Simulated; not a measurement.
# 4-layer Cl-GaAs-Cl chair (AA) in a perpendicular field

Wanted: the out-of-plane response of the 4-layer Cl-GaAs-Cl chair (AA). A positive field points along +c.

Calculated with an electronic-structure code; plane-wave DFT, PBEsol-D3(BJ), built-in PAW.

### 1. The starting structure

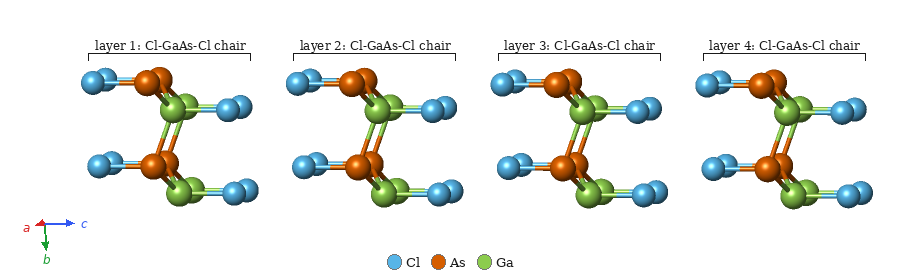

The starting structure, seen from the side, with the c axis across the page (chlorine blue, arsenic orange, gallium green). 2×2×1 cells are drawn.

The cell holds 16 atoms: 8 Cl, 4 As and 4 Ga. Cell: a = 3.977 Å, b = 3.977 Å, c = 91.613 Å, α = 90.0°, β = 90.0°, γ = 120.0°. Regions: layer 1: Cl-GaAs-Cl chair, 4 atoms (2 Cl, 1 As and 1 Ga); layer 2: Cl-GaAs-Cl chair, 4 atoms (2 Cl, 1 As and 1 Ga); layer 3: Cl-GaAs-Cl chair, 4 atoms (2 Cl, 1 As and 1 Ga); layer 4: Cl-GaAs-Cl chair, 4 atoms (2 Cl, 1 As and 1 Ga). Vacuum lies along c.

Structure file:

```cif
data_structure
_symmetry_space_group_name_H-M 'P 1'
_symmetry_Int_Tables_number 1
_cell_length_a 3.9765
_cell_length_b 3.9765
_cell_length_c 91.6133
_cell_angle_alpha 90.000
_cell_angle_beta 90.000
_cell_angle_gamma 120.000
_cell_volume 1254.56
loop_
_atom_site_label
_atom_site_type_symbol
_atom_site_fract_x
_atom_site_fract_y
_atom_site_fract_z
_atom_site_occupancy
Cl1 Cl 0.66667 0.33333 0.33456 1
As2 As 0.66667 0.33333 0.35868 1
Ga3 Ga 0.33333 0.66667 0.36745 1
Cl4 Cl 0.33333 0.66667 0.39190 1
Cl5 Cl 0.66667 0.33333 0.42574 1
As6 As 0.66667 0.33333 0.44986 1
Ga7 Ga 0.33333 0.66667 0.45863 1
Cl8 Cl 0.33333 0.66667 0.48308 1
Cl9 Cl 0.66667 0.33333 0.51692 1
As10 As 0.66667 0.33333 0.54104 1
Ga11 Ga 0.33333 0.66667 0.54981 1
Cl12 Cl 0.33333 0.66667 0.57426 1
Cl13 Cl 0.66667 0.33333 0.60810 1
As14 As 0.66667 0.33333 0.63222 1
Ga15 Ga 0.33333 0.66667 0.64099 1
Cl16 Cl 0.33333 0.66667 0.66544 1
```

### 2. Relaxation

The starting cell is a guess, so the in-plane lattice and the atoms are relaxed first, with the slab cut off from its images along the normal.

Input file input.yaml:

```yaml
crystal:
  lattice:
    - [3.9765, 0.0, 0.0]
    - [-1.98825, 3.4437500181, 0.0]
    - [0.0, 0.0, 91.6133333312]
  atoms:
    - { symbol: Cl, position: [0.6666666667, 0.3333333333, 0.3345582885] }
    - { symbol: As, position: [0.6666666667, 0.3333333333, 0.3586814147] }
    - { symbol: Ga, position: [0.3333333333, 0.6666666667, 0.3674501528] }
    - { symbol: Cl, position: [0.3333333333, 0.6666666667, 0.3919007422] }
    - { symbol: Cl, position: [0.6666666667, 0.3333333333, 0.4257386116] }
    - { symbol: As, position: [0.6666666667, 0.3333333333, 0.4498617377] }
    - { symbol: Ga, position: [0.3333333333, 0.6666666667, 0.4586304759] }
    - { symbol: Cl, position: [0.3333333333, 0.6666666667, 0.4830810654] }
    - { symbol: Cl, position: [0.6666666667, 0.3333333333, 0.5169189346] }
    - { symbol: As, position: [0.6666666667, 0.3333333333, 0.5410420608] }
    - { symbol: Ga, position: [0.3333333333, 0.6666666667, 0.549810799] }
    - { symbol: Cl, position: [0.3333333333, 0.6666666667, 0.5742613884] }
    - { symbol: Cl, position: [0.6666666667, 0.3333333333, 0.6080992578] }
    - { symbol: As, position: [0.6666666667, 0.3333333333, 0.6322223839] }
    - { symbol: Ga, position: [0.3333333333, 0.6666666667, 0.6409911221] }
    - { symbol: Cl, position: [0.3333333333, 0.6666666667, 0.6654417115] }
  periodic: [true, true, false]
kpoints:
  mp_grid: { grid: [12, 12, 1] }
hamiltonian:
  xc: pbesol
  dispersion: d3bj
scf:
  occupations: { method: fermi_dirac, width: 0.05 }
  convergence: { dr2_threshold: 1.0e-09 }
relax:
  f_tol: 0.004
  max_steps: 90
  cell: {}
output:
  write_potential: true
  write_density: true
  volumetric_format: npy
```

Run with:

```sh
$ dft run input.yaml --threads 4 --pin off --max-ram 12288MiB --backend cpu --events-out ev --progress --plain --runs-dir out
```

Numbers of over 12 decimals in the logs are rounded to 6 here.

The program printed:

```text
Warning: relax.cell: scf.convergence.dr2_threshold = 1e-9 eV is looser than the 9.84515513075e-11 eV advised for a relaxation that steers and ends on the stress (1e-10 eV for each atom of the cell: 16, times the square of relax.cell.stress_2d_tol = 0.05 N/m over 40.3 Å (the atoms' height at the walk's start and 5 Å past either face), 1.240e-2 GPa, over a crystal's default 0.05). What an SCF threshold leaves in a stress goes as its square root, and in the free energy as the threshold itself, and one threshold admits the most on a small cell: [figures from the program's tests cut] Set scf.convergence.dr2_threshold to 9.84515513075e-11 eV or tighter. [rest of the remark cut]
Engine: dft, aarch64-unknown-linux-gnu
Pseudopotentials: kind: paw
Pseudopotential: Cl, paw, valence charge 7, recommended cutoff 420 eV (normal), Cl.paw
Pseudopotential: As, paw, valence charge 15, recommended cutoff 420 eV (normal), As.paw
Pseudopotential: Ga, paw, valence charge 13, recommended cutoff 420 eV (normal), Ga.paw
Functional definition: PBEsol
  exchange = pbesol_x
  correlation = pbesol_c
Crystal: 16 atoms, lattice volume = 1254.560 Å³
Basis set: ecut = 420 eV, 24739 PW (Γ), exchange–correlation on 54×54×1250 points (8 copies of the dense FFT grid, shifted against one another)
Bands: 101, of which v1, the nominal top of the filled ones, is band 84 counted from 1 (83 counted from 0)
Symmetry: 6 space group operations
Space group: P3m1 (ITA 156), of the structure as read, at distance tolerance 1.1e-4 Å
k-points: 19 of 144 (time reversal used)
Non-local potential: Cl, projectors of the file, l = 0: 2, l = 1: 2, l = 2: 2
Non-local potential: As, projectors of the file, l = 0: 2, l = 1: 2, l = 2: 3, l = 3: 1
Non-local potential: Ga, projectors of the file, l = 0: 2, l = 1: 2, l = 2: 3, l = 3: 1
PAW form: soft (Blöchl's): semilocal exchange-correlation on the pseudo side does not see the compensation charge
PAW frozen core: Cl, regenerated for the run's functional, and the local potential with it (the file was generated under x = pbe(κ = 0.804, μ = 0.219515), c = pbe(β = 0.066725))
PAW frozen core: As, regenerated for the run's functional, and the local potential with it (the file was generated under x = pbe(κ = 0.804, μ = 0.219515), c = pbe(β = 0.066725))
PAW frozen core: Ga, regenerated for the run's functional, and the local potential with it (the file was generated under x = pbe(κ = 0.804, μ = 0.219515), c = pbe(β = 0.066725))
PAW one-centre angular grid: Cl, 110 points (default); XC on 64 Gauss nodes
PAW one-centre angular grid: As, 590 points (default); XC on 64 Gauss nodes
PAW one-centre angular grid: Ga, 590 points (default); XC on 64 Gauss nodes
Initial density: superposition of atomic densities (neutral atoms: chi_scale 0, normalization atom), corrected by the library's trained network
Initial wavefunctions: pseudopotential atomic-orbital guess
Functional: x = pbesol(κ = 0.804, μ = 0.123457), c = pbesol(β = 0.046)
SCF iter   1: F=—  HF=-42722.697093 eV  |F-HF|=—  |Δ(HF+E_count)|=         —  Δρ=2.50e-3  dr2=3.13e-1  ethr=1.77e-3  ⟨swp⟩=9.3  Hψ=9505  notcnv=0  defer=52
preconditioner: auto → Resta (q_TF=auto, 1.951 Å⁻¹)  ε∞=1.9  [insulator: Δε(μ)=0.525 eV  Ē_g=12.614 eV  σ=0.050 eV  W_gap=0.99  n_scr=182 (ndim 8)  ℏωp=11.9 eV  f_vac=0.644  D(μ)=0.01/eV (n_scr^D=0)  ε∞_Penn≈1.9  vacuum switching on, ρ_ref=1.2e-2 e/Å³]
SCF iter   2: F=—  HF=-42723.969240 eV  |F-HF|=—  |Δ(HF+E_count)|=    1.27e0  Δρ=1.43e-2  dr2=5.11e2  ethr=1.86e-4  ⟨swp⟩=4.4  Hψ=3902  notcnv=0  defer=170  recentre
preconditioner: auto → LDOS  [metal: Δε(μ)=0.037 eV  Ē_g=12.416 eV  σ=0.050 eV  W_gap=0.18  n_scr=182 (ndim 8)  ℏωp=11.9 eV  f_vac=0.643  D(μ)=5.61/eV (n_scr^D=26)  β→1.0]
SCF iter   3: F=—  HF=-42722.682803 eV  |F-HF|=—  |Δ(HF+E_count)|=    1.29e0  Δρ=2.07e-3  dr2=2.62e-1  ethr=1.86e-4  ⟨swp⟩=3.3  Hψ=2939  notcnv=0  defer=130
SCF iter   4: F=—  HF=-42722.673235 eV  |F-HF|=—  |Δ(HF+E_count)|=   9.57e-3  Δρ=1.77e-3  dr2=2.21e-1  ethr=1.56e-4  ⟨swp⟩=1.2  Hψ=2234  notcnv=0  defer=127
SCF iter   5: F=—  HF=-42722.651888 eV  |F-HF|=—  |Δ(HF+E_count)|=   2.13e-2  Δρ=7.61e-4  dr2=1.33e-1  ethr=1.32e-4  ⟨swp⟩=2.0  Hψ=2158  notcnv=0  defer=127
SCF iter   6: F=—  HF=-42722.646821 eV  |F-HF|=—  |Δ(HF+E_count)|=   5.07e-3  Δρ=3.05e-4  dr2=8.70e-2  ethr=7.90e-5  ⟨swp⟩=1.8  Hψ=2298  notcnv=0  defer=146
SCF iter   7: F=—  HF=-42722.646043 eV  |F-HF|=—  |Δ(HF+E_count)|=   7.78e-4  Δρ=2.13e-4  dr2=6.78e-2  ethr=5.18e-5  ⟨swp⟩=1.2  Hψ=1865  notcnv=0  defer=150
SCF iter   8: F=—  HF=-42722.645244 eV  |F-HF|=—  |Δ(HF+E_count)|=   7.99e-4  Δρ=1.54e-4  dr2=5.00e-2  ethr=4.03e-5  ⟨swp⟩=1.2  Hψ=1772  notcnv=0  defer=150
SCF iter   9: F=—  HF=-42722.644301 eV  |F-HF|=—  |Δ(HF+E_count)|=   9.43e-4  Δρ=1.14e-4  dr2=2.92e-2  ethr=2.98e-5  ⟨swp⟩=1.5  Hψ=1874  notcnv=0  defer=150
SCF iter  10: F=—  HF=-42722.643710 eV  |F-HF|=—  |Δ(HF+E_count)|=   5.91e-4  Δρ=1.31e-4  dr2=2.26e-2  ethr=1.74e-5  ⟨swp⟩=2.0  Hψ=2029  notcnv=0  defer=150
SCF iter  11: F=—  HF=-42722.643300 eV  |F-HF|=—  |Δ(HF+E_count)|=   4.10e-4  Δρ=4.81e-5  dr2=7.36e-4  ethr=1.34e-5  ⟨swp⟩=1.7  Hψ=2316  notcnv=0  defer=139
SCF iter  12: F=—  HF=-42722.643272 eV  |F-HF|=—  |Δ(HF+E_count)|=   2.72e-5  Δρ=1.94e-5  dr2=2.09e-4  ethr=4.38e-7  ⟨swp⟩=1.9  Hψ=2339  notcnv=0  defer=139
SCF iter  13: F=—  HF=-42722.643273 eV  |F-HF|=—  |Δ(HF+E_count)|=   2.29e-7  Δρ=1.26e-5  dr2=6.94e-5  ethr=1.24e-7  ⟨swp⟩=1.7  Hψ=1883  notcnv=0  defer=139
SCF iter  14: F=—  HF=-42722.643271 eV  |F-HF|=—  |Δ(HF+E_count)|=   2.03e-6  Δρ=6.15e-6  dr2=5.33e-5  ethr=4.13e-8  ⟨swp⟩=1.6  Hψ=1909  notcnv=0  defer=139
SCF iter  15: F=—  HF=-42722.643275 eV  |F-HF|=—  |Δ(HF+E_count)|=   4.03e-6  Δρ=2.23e-6  dr2=1.72e-6  ethr=3.17e-8  ⟨swp⟩=1.4  Hψ=1829  notcnv=0  defer=139
SCF iter  16: F=—  HF=-42722.643200 eV  |F-HF|=—  |Δ(HF+E_count)|=   7.43e-5  Δρ=1.32e-6  dr2=1.08e-7  ethr=1.02e-9  ⟨swp⟩=2.6  Hψ=2468  notcnv=0  defer=139
SCF iter  17: F=—  HF=-42722.643200 eV  |F-HF|=—  |Δ(HF+E_count)|=   9.65e-9  Δρ=6.13e-7  dr2=3.05e-8  ethr=6.43e-11  ⟨swp⟩=2.9  Hψ=2850  notcnv=0  defer=139
SCF iter  18: F=—  HF=-42722.643200 eV  |F-HF|=—  |Δ(HF+E_count)|=   4.11e-9  Δρ=6.01e-7  dr2=2.29e-8  ethr=1.81e-11  ⟨swp⟩=2.5  Hψ=3489  notcnv=0  defer=139
SCF iter  19: F=-42722.643200 eV  HF=-42722.643200 eV  |F-HF|=3.45e-9  |Δ(HF+E_count)|=   2.84e-9  Δρ=1.86e-7  dr2=8.64e-10  ethr=1.00e-12  ⟨swp⟩=9.1  Hψ=14624  notcnv=0
SCF 1 converged in 19 iterations: F = -42722.643200 eV  dr2 = 8.64e-10
[...]
SCF iter   4: F=—  HF=-42723.217278 eV  |F-HF|=—  |Δ(HF+E_count)|=   4.76e-5  Δρ=3.85e-6  dr2=3.48e-7  ethr=2.46e-9  ⟨swp⟩=2.4  Hψ=3103  notcnv=0  defer=5
SCF iter   5: F=—  HF=-42723.217283 eV  |F-HF|=—  |Δ(HF+E_count)|=   5.19e-6  Δρ=1.38e-6  dr2=9.57e-8  ethr=2.07e-10  ⟨swp⟩=3.3  Hψ=3920  notcnv=0  defer=5
SCF iter   6: F=—  HF=-42723.217285 eV  |F-HF|=—  |Δ(HF+E_count)|=   1.59e-6  Δρ=7.77e-7  dr2=3.65e-8  ethr=5.70e-11  ⟨swp⟩=2.7  Hψ=3114  notcnv=0  defer=5
SCF iter   7: F=—  HF=-42723.217285 eV  |F-HF|=—  |Δ(HF+E_count)|=   5.07e-7  Δρ=3.02e-7  dr2=3.55e-9  ethr=2.17e-11  ⟨swp⟩=2.4  Hψ=2372  notcnv=0  defer=5
iter 8 met the thresholds in force, and the SCF goes on: an eigenvalue changes by 5.98 meV, over its tolerance of 1.24 meV (output.eigenvalues, Limitations)
SCF iter   8: F=-42723.217285 eV  HF=-42723.217285 eV  |F-HF|=5.49e-8  |Δ(HF+E_count)|=   4.24e-8  Δρ=1.41e-7  dr2=8.29e-10  ethr=1.00e-12  ⟨swp⟩=21.2  Hψ=14707  notcnv=0
iter 9 met the thresholds in force, and the SCF goes on: an eigenvalue changes by 3.18 meV, over its tolerance of 1.13 meV (output.eigenvalues, Limitations)
SCF iter   9: F=-42723.217285 eV  HF=-42723.217285 eV  |F-HF|=3.00e-8  |Δ(HF+E_count)|=   2.56e-8  Δρ=7.39e-8  dr2=2.33e-10  ethr=1.00e-12  ⟨swp⟩=7.4  Hψ=11197  notcnv=0
Mixer restart at iter 9: flushing history
SCF iter  10: F=-42723.217285 eV  HF=-42723.217285 eV  |F-HF|=4.52e-8  |Δ(HF+E_count)|=   3.24e-8  Δρ=2.38e-7  dr2=4.41e-8  ethr=1.00e-12  ⟨swp⟩=2.3  Hψ=2412  notcnv=0  κ⁻¹=1.0e0(r=1)
SCF iter  11: F=-42723.217285 eV  HF=-42723.217285 eV  |F-HF|=4.44e-9  |Δ(HF+E_count)|=   2.84e-9  Δρ=1.38e-7  dr2=7.35e-9  ethr=1.00e-12  ⟨swp⟩=2.0  Hψ=2230  notcnv=0  κ⁻¹=1.7e-2(r=2)
SCF iter  12: F=-42723.217285 eV  HF=-42723.217285 eV  |F-HF|=1.39e-9  |Δ(HF+E_count)|=  9.97e-10  Δρ=2.41e-8  dr2=8.03e-11  ethr=1.00e-12  ⟨swp⟩=9.1  Hψ=11541  notcnv=0
SCF 14 converged in 12 iterations: F = -42723.217285 eV  dr2 = 8.03e-11
relax step  14: F+E_penalty+E_count = -42723.21728532 eV  Δ(F+E_penalty+E_count) = -1.881e-3 eV  max|allowed force component| = 1.284e-3 eV/Å  Δτ_max = 0.0000 Å  P = +0.017 N/m  Ω = 1304.578 Å³  fix = [c, alpha, beta]  reactions: c +0.000 N/m  stress off target by 1.72e-2 N/m on what of the cell is left free  SCF on the basis re-selected at this cell (its energy is not comparable with the rows above)  (12 SCF iters)
basis re-selected at this cell: Δ(F+E_penalty+E_count) = -1.881e-3 eV, ΔP = +0.013 N/m vs the last step (what re-selecting the basis moved, of the pressure what is left beyond the Pulay correction that the steps carried, after the strain that the cell walked since its last selection, with what the two solves' SCF thresholds leave and, on support functions, any second-order correction that the steps lacked; it is no measure of the basis error at this ecutwfc). The dense FFT grid was sized anew with the basis: this SCF ran on 30×30×625 points, the steps before it on 27×27×625, so part of this shift can come from that change (see relax.cell in the input reference). [rest of the remark cut]
WARN: The output density's exchange-correlation potential varies sharply where the density is thin. Do not read a vacuum level from v_tot or v_xc, or from such a field of the output density. On a cell that repeats whose density bears no net charge and no dipole along the vacuum's axis use v_es (v_loc + v_h of the components); under efield.dipole_correction with no amplitude use v_es + v_field, which holds any externa [...]
SCF converged after 12 iterations
an eigenvalue changed by more than its tolerance at an iteration that met the thresholds in force, so the SCF went on 2 times, its first undamped step at iteration 9: the last check found none over its tolerance
Free energy (F): -42723.217285 eV
Harris-Foulkes:  -42723.217285 eV  (|F-HF|=1.39e-9)
Internal energy: -42723.213245 eV  (E = F + TS)
E sigma→0 (E₀):  -42723.215265 eV
Entropy (-TS):   -0.004040 eV (-0.253 meV/atom)
Fermi energy:    -5.632679 eV
--- Per-component energies (eV) ---
  E_band       = -3591.205498
  E_kinetic    = 2156.943616
  E_local      = -2344751.269838  (includes V_loc(G=0)·N_el)
  E_nonlocal   = -731.691064
  E_hartree    = 1170975.571727
  E_xc         = -1429.724003
  E_vxc        = -1510.994944  (∫ρ·V_xc dr)
  E_paw        = -20107.874237  (= ΣΔE_a)
  E_vpaw       = -705.344050  (= ΣTr[D̂ρ^β])
  E_aug_tail   = 0.000284  (compensation charges beyond the density's cutoff)
  E_ewald      = 1151159.617103
  E_disp       = -2.731915  (pairwise vdW)
  E_core_change = 7.945083  (= ΣΔE_core)
  E_smearing   = -0.004040  (= −TS)
  E_closure    = 0.000000  (closes the sum)
  Σ components = -42723.217285   (vs F -42723.217285, Δ=0.00e0)
--- Forces (eV/Å), atoms counted from 1 ---
  atom   1  Cl     0.00000000     0.00000000     0.00034189
  atom   2  As     0.00000000     0.00000000    -0.00039748
  atom   3  Ga    -0.00000000     0.00000000     0.00071168
  atom   4  Cl     0.00000000     0.00000000    -0.00073480
  atom   5  Cl    -0.00000000     0.00000000     0.00104560
  atom   6  As    -0.00000000     0.00000000    -0.00099868
  atom   7  Ga     0.00000000     0.00000000    -0.00070043
  atom   8  Cl     0.00000000     0.00000000    -0.00030386
  atom   9  Cl    -0.00000000     0.00000000     0.00092058
  atom  10  As     0.00000000     0.00000000    -0.00007067
  atom  11  Ga     0.00000000     0.00000000     0.00062893
  atom  12  Cl    -0.00000000     0.00000000    -0.00049011
  atom  13  Cl    -0.00000000     0.00000000     0.00082697
  atom  14  As    -0.00000000     0.00000000    -0.00128426
  atom  15  Ga     0.00000000     0.00000000    -0.00017707
  atom  16  Cl    -0.00000000     0.00000000     0.00068190
  max |Σ_I F_I| component: 1.80e-7 eV/Å
--- 2D stress c σ (N/m, compression-positive) ---
        0.017156       0.000000      -0.000000
        0.000000       0.017156      -0.000000
       -0.000000      -0.000000       0.000000
  P = ½ c Tr σ = 0.0172 N/m
--- Band table (eV; the first three rows and the last of 19) ---
  k-point 0: bands = [... 80 lower, -6.1477, -6.1477, -6.1225, -5.6527, -5.6527, -5.5847, -5.1686, -5.1204, ... 13 higher]
  k-point 1: bands = [... 80 lower, -6.6865, -6.2280, -6.1895, -5.7306, -5.4895, -5.1020, -4.9156, -4.5157, ... 13 higher]
  k-point 2: bands = [... 80 lower, -6.8783, -6.7918, -6.4132, -5.9102, -4.9924, -4.7219, -4.3434, -4.1911, ... 13 higher]
  k-point 18: bands = [... 80 lower, -7.6509, -7.6154, -7.6083, -7.0962, -4.2459, -3.6557, -3.1824, -2.6932, ... 13 higher]
  the weakly bound empty levels are not read free of the cell's end (no_gap_told)
--- Relaxed structure (13 steps of the walk, 12 accepted, 1 SCFs on fresh bases) ---
  F+E_penalty+E_count = -42723.21728532 eV   max|allowed force component| = 1.284e-3 eV/Å   (the final SCF, on the basis selected at the relaxed cell)
  cell:  # Å, volume = 1304.5777 Å³
    - [4.054995, 0, 0]
    - [-2.027498, 3.511729, 0]
    - [0, 0, 91.6133333312]
  atoms:
    - { symbol: Cl, position: [0.666667, 0.333333, 0.348007] }
    - { symbol: As, position: [0.666667, 0.333333, 0.371706] }
    - { symbol: Ga, position: [0.333333, 0.666667, 0.379549] }
    - { symbol: Cl, position: [0.333333, 0.666667, 0.402945] }
    - { symbol: Cl, position: [0.666667, 0.333333, 0.430926] }
    - { symbol: As, position: [0.666667, 0.333333, 0.454578] }
    - { symbol: Ga, position: [0.333333, 0.666667, 0.462481] }
    - { symbol: Cl, position: [0.333333, 0.666667, 0.485880] }
    - { symbol: Cl, position: [0.666667, 0.333333, 0.513785] }
    - { symbol: As, position: [0.666667, 0.333333, 0.537427] }
    - { symbol: Ga, position: [0.333333, 0.666667, 0.545355] }
    - { symbol: Cl, position: [0.333333, 0.666667, 0.568752] }
    - { symbol: Cl, position: [0.666667, 0.333333, 0.596737] }
    - { symbol: As, position: [0.666667, 0.333333, 0.620374] }
    - { symbol: Ga, position: [0.333333, 0.666667, 0.628430] }
    - { symbol: Cl, position: [0.333333, 0.666667, 0.651761] }
```

It took 27 min on 4 threads of Arm Neoverse V1, shared host; peak memory 4 GiB.

The steps of the relaxation:

```
step  energy less that of the first step (eV)  largest force component (eV/Å)  volume (Å³)
   1                                   0.0000                          1.4013      1254.56
   2                                  -0.3974                          0.4859      1301.33
   3                                  -0.4629                          0.1023      1304.29
   4                                  -0.4928                          0.0785      1302.46
   5                                  -0.5172                          0.0704      1301.64
   6                                  -0.5431                          0.0388      1301.79
   7                                  -0.5666                          0.0300      1302.31
   8                                  -0.5710                          0.0326      1303.44
   9                                  -0.5716                          0.0379      1304.39
  10                                  -0.5721                          0.0115      1304.74
  11                                  -0.5718                          0.0227      1304.06
  12                                  -0.5722                          0.0021      1304.54
  13                                  -0.5722                          0.0013      1304.58
 14*                                  -0.5741                          0.0013      1304.58
```

Relaxation steps marked * repeat the geometry before them on a plane-wave basis chosen anew for their cell, so energy and pressure can jump there. Relaxation step 11 was tried and not accepted.

The run keeps the 6 symmetry operations that it works with, so distortions that break them were not tested.

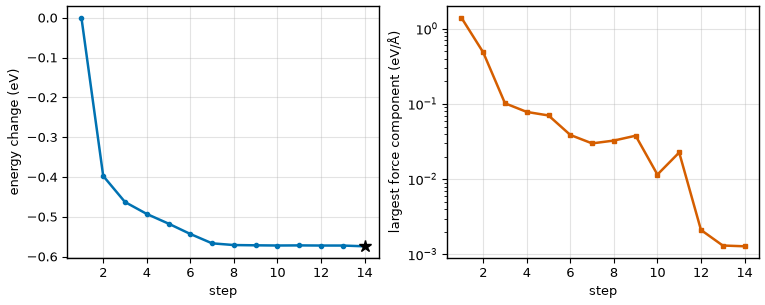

Energy and largest force along the relaxation. Stars mark steps on a basis chosen anew.

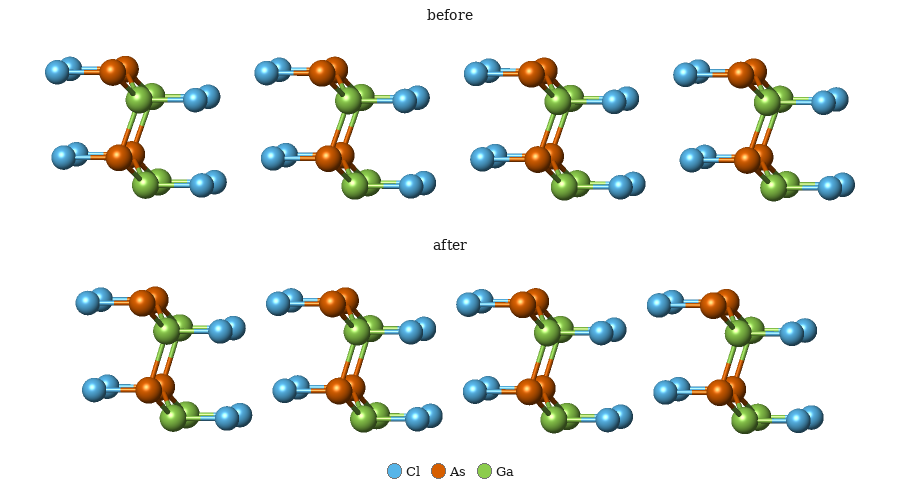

The structure before and after the relaxation, drawn at the same scale.

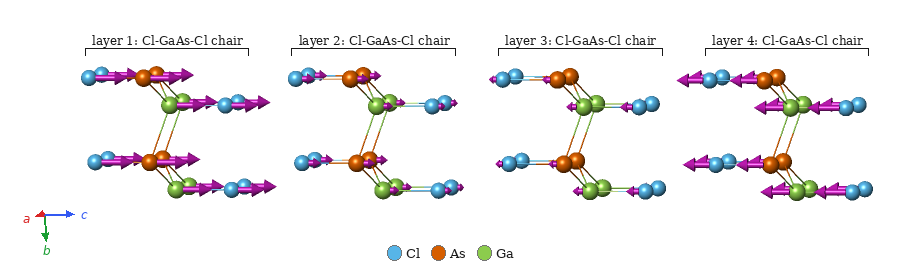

Displacements in the relaxation, scaled, measured against the changing cell; the longest in the cell stands for 1.25 Å. 2×2×1 cells are drawn.

```
cell as run  before  after  change
      a (Å)   3.977  4.055  +2.0 %
      b (Å)   3.977  4.055  +2.0 %
```

The atoms that moved most (Å, along periodic axes as changes of fractional coordinates times the final cell, across vacuum about the mean position):

```
atom     dx     dy      dz  length
Cl16  0.000  0.000  -1.253   1.253
 Cl1  0.000  0.000   1.232   1.232
 As2  0.000  0.000   1.193   1.193
Ga15  0.000  0.000  -1.151   1.151
 Ga3  0.000  0.000   1.108   1.108
As14  0.000  0.000  -1.085   1.085
Cl13  0.000  0.000  -1.041   1.041
 Cl4  0.000  0.000   1.012   1.012
```

This step gave:

| Quantity | Value |
| --- | --- |
| energy at zero smearing | -42723.2153 eV |

The lattice constant a goes from 3.977 to 4.055 Å.

[end of part 1 of 3]

[Logs are printed without paths, hosts, clocks, repeated set-up lines and the standing remarks that a program may print on its own settings, such as how far it seeks lower states.]

[Hosts, paths, dates, database ids (printed as entryN), source tags and the programs' standing remarks are cut or masked in the printed files.]

[Maps of the electrostatic potential energy from the program leave out the sawtooth potential of an applied field or a dipole correction, so their vacuum need not be flat; planar profiles and work functions include it.]
